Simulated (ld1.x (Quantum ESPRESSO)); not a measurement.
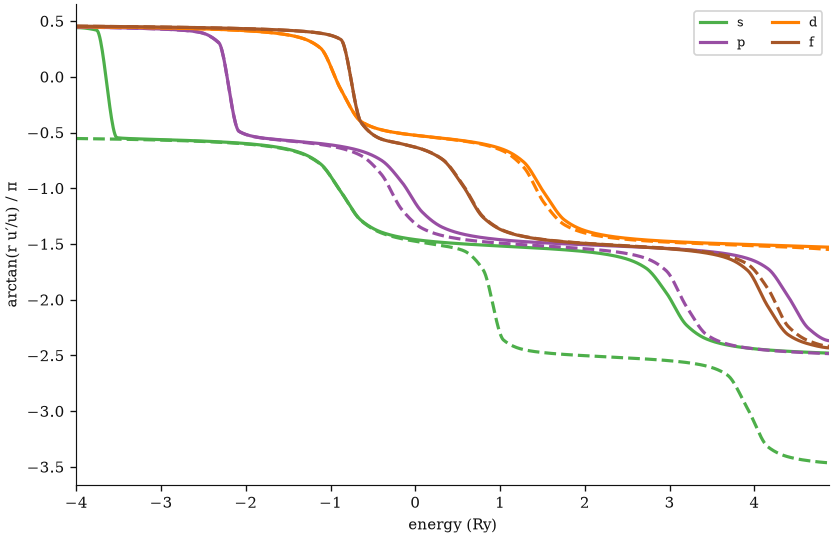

Unwrapped phase arctan(r u′/u) in units of π against energy, all-electron (solid) and pseudo (dashed); the pseudo phase is matched to the all-electron one at the reference energy. Here u = r R(r). A near-vertical step is a level narrower than the spacing of the points behind the curves.

```yaml
element: actinium
generator: ld1.x (Quantum ESPRESSO) 7.5
type: norm-conserving Troullier–Martins (semilocal form)
functional: LDA (PZ)
relativity: scalar-relativistic
frozen_core: [Xe] 4f14 5d10 6s2
valence_charge: 9
reference_configuration: 5f0 6p6 6d1 7s0.5 7p0 (charge +1.5)
partial_waves: 7s (bound): rc 3.10 bohr; 6d (bound): rc 2.50 bohr; 5f (bound, empty): rc 1.75 bohr; 6p (bound): rc 3.35 bohr
local_potential: the p channel
core_correction: a·sin(br)/r model core inside 0.80 bohr
```

### Give the range of good agreement (0.05 rad in phase) for each channel.

s: between about -3.5 and 0.0 Ry; p: up to about -0.9 Ry; d: up to about 1.1 Ry; f: up to about 3.6 Ry.

### Is there a sign of a ghost state?

Going away from the reference energies, the phases part by more than π/2 in: s at about 0.9 Ry (above its reference energy, pseudo phase lower); s at about -3.6 Ry (below its reference energy, pseudo phase lower, at the 6s core level, which only the all-electron atom has); p at about 3.2 Ry (above its reference energy, pseudo phase lower). Such a step is either a state that only one of the two atoms has or an ordinary level shifted in energy. The separate test gives: no ghost state below the valence levels in the s, d, f, p channels.

Run time: the calculation behind this took 3.5 s (wall time) on one thread (processor not recorded).
